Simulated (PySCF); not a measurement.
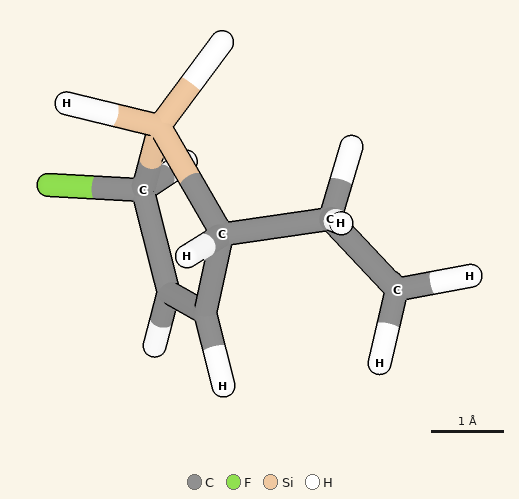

The input geometry (stick view, seen at a tilt).

## NMR shielding calculation of C$_{6}$H$_{11}$FSi

System: C$_{6}$H$_{11}$FSi.
Method: GIAO PBE0/pcSseg-1 NMR shielding, non-relativistic, gas phase (PySCF 2.14.0).

The geometry comes from this level: GFN2-xTB, NEB image 4 of 0 to 8. It belongs to a series of runs on one base structure; here: NEB image 4 of 0 to 8. Figures and captions count atoms from 1; the log counts them from 0 in places.

What the program printed:
```
coarse grid: 16048 points
cycle   1  E = -623.8831736658  dE =  8.554e-01  |g| = 5.565e-01  |ddm| = 3.876e+00
cycle   2  E = -623.8553068981  dE =  2.787e-02  |g| = 7.143e-01  |ddm| = 9.861e-01
cycle   3  E = -623.9476485880  dE = -9.234e-02  |g| = 7.428e-02  |ddm| = 5.618e-01
cycle   4  E = -623.9483894155  dE = -7.408e-04  |g| = 4.128e-02  |ddm| = 8.426e-02
cycle   5  E = -623.9487811830  dE = -3.918e-04  |g| = 9.413e-03  |ddm| = 3.910e-02
cycle   6  E = -623.9487975144  dE = -1.633e-05  |g| = 4.516e-03  |ddm| = 1.099e-02
cycle   7  E = -623.9488023457  dE = -4.831e-06  |g| = 4.657e-04  |ddm| = 4.347e-03
final grid: 149872 points
cycle   8  E = -624.0041197384  dE = -5.039e-05  |g| = 9.616e-03  |ddm| = 3.828e-02
cycle   9  E = -624.0041041547  dE =  1.558e-05  |g| = 1.290e-02  |ddm| = 1.936e-02
cycle  10  E = -624.0041424605  dE = -3.831e-05  |g| = 1.331e-03  |ddm| = 1.124e-02
cycle  11  E = -624.0041427588  dE = -2.983e-07  |g| = 3.509e-04  |ddm| = 1.301e-03
cycle  12  E = -624.0041427814  dE = -2.259e-08  |g| = 1.160e-04  |ddm| = 3.564e-04
cycle  13  E = -624.0041427841  dE = -2.710e-09  |g| = 5.187e-05  |ddm| = 1.320e-04
cycle  14  E = -624.0041427847  dE = -6.360e-10  |g| = 6.459e-06  |ddm| = 4.804e-05
```

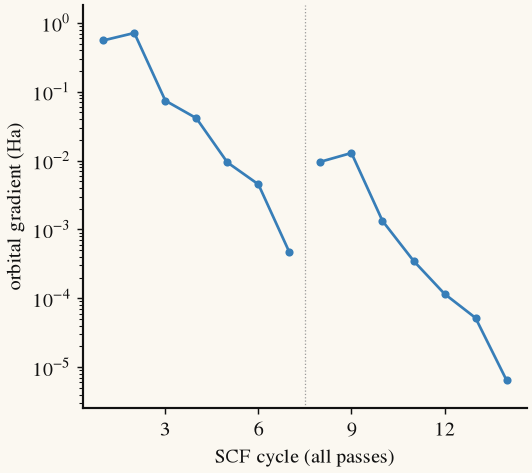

Convergence of the self-consistent field: orbital gradient against the SCF cycle. The dotted line marks the change from a coarse to the final integration grid. The first 7 cycles use a coarse grid, the final grid takes over at cycle 8, and the field converges after 14 cycles in all.

```
converged SCF energy = -624.0041427847

GIAO shielding tensors (ppm)
atom      isotropic    diamagn.    paramagn.     s11        s22        s33       span
  0 C      172.718     247.293     -74.576    164.695    172.790    180.668     15.973
  1 C      161.106     246.565     -85.459    145.000    159.945    178.375     33.375
  2 C      159.108     251.615     -92.507    134.534    164.411    178.378     43.845
  3 C       40.813     257.100    -216.288    -71.648     46.790    147.295    218.943
  4 C       44.061     255.350    -211.288    -62.293     61.452    133.026    195.319
  5 C       91.964     251.188    -159.223     46.581     80.174    149.139    102.559
  6 F      415.572     470.696     -55.124    375.702    416.615    454.400     78.698
  7 Si     361.384     880.096    -518.712    307.749    361.341    415.062    107.313
  8 H       30.855      31.135      -0.279     26.192     30.997     35.376      9.183
  9 H       30.821      30.529       0.292     26.218     29.506     36.739     10.521
 10 H       30.806      28.150       2.656     26.085     27.734     38.599     12.514
 11 H       29.668      30.296      -0.629     24.724     28.523     35.756     11.032
 12 H       30.105      31.551      -1.446     23.865     31.202     35.247     11.382
 13 H       29.154      31.798      -2.644     24.844     27.514     35.103     10.259
 14 H       25.400      33.106      -7.706     23.709     24.715     27.774      4.065
 15 H       25.251      31.235      -5.984     23.361     25.097     27.295      3.934
 16 H       25.693      30.287      -4.594     22.447     27.082     27.550      5.104
 17 H       27.582      29.312      -1.730     24.417     26.047     32.282      7.865
 18 H       27.189      28.776      -1.588     24.143     24.962     32.461      8.318
```

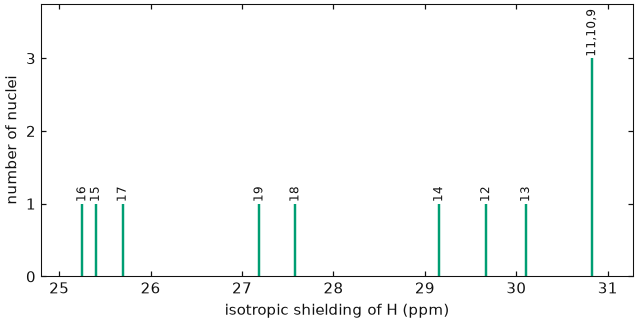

Isotropic shieldings of the hydrogen nuclei in this fixed geometry, labelled by atom number; shielding grows to the right, so chemical shift grows to the left. The least shielded is H16 (25.3 ppm), the most shielded H9 (30.9 ppm).

The run was set up as follows.

Input:
```
{"job": {"kind": "nmr", "xc": "PBE0", "basis": "pcSseg-1", "pop": false}, "charge": 0, "multiplicity": 1}
C      2.141000    -0.655300    -0.509900
C      1.597100     0.596700     0.168800
C      0.255200     0.378400     0.919800
C     -0.292100    -1.014300     0.751600
C     -1.427400    -1.205400     0.101500
C     -2.156500    -0.006900    -0.424100
F     -3.484300    -0.034200     0.003000
Si    -1.186500     1.487500     0.307500
H      1.447700    -1.003300    -1.272500
H      2.300400    -1.457300     0.205400
H      3.094600    -0.435200    -0.985000
H      2.346100     0.974500     0.867700
H      1.469400     1.360600    -0.601000
H      0.446000     0.522200     1.987900
H      0.262400    -1.839600     1.172900
H     -1.867000    -2.180500    -0.046100
H     -2.219700    -0.030100    -1.518600
H     -0.779800     2.438800    -0.728100
H     -1.956400     2.112400     1.378900
```

The first line tells a small driver script what to run in PySCF; the rest is the geometry in Å.

Run as:
```bash
OMP_NUM_THREADS=1 python <driver script> task.json out
```

Key numbers:

| quantity | value |
| --- | --- |
| outcome | converged |
| total energy | −624.004143 hartree |
| HOMO | −7.38 eV |
| LUMO | 0.00 eV |
| dipole moment | 2.39 D |
| isotropic shielding, C | 40.8 to 172.7 ppm |
| isotropic shielding, F | 415.6 ppm |
| isotropic shielding, Si | 361.4 ppm |
| isotropic shielding, H | 25.3 to 30.9 ppm |
| hardware | 1 CPU thread, shared host |
| wall time | 83 s |
| peak memory | 0.96 GiB |

Hardware used: one thread of Intel Xeon at 2.5 GHz. The machine was shared with other jobs.
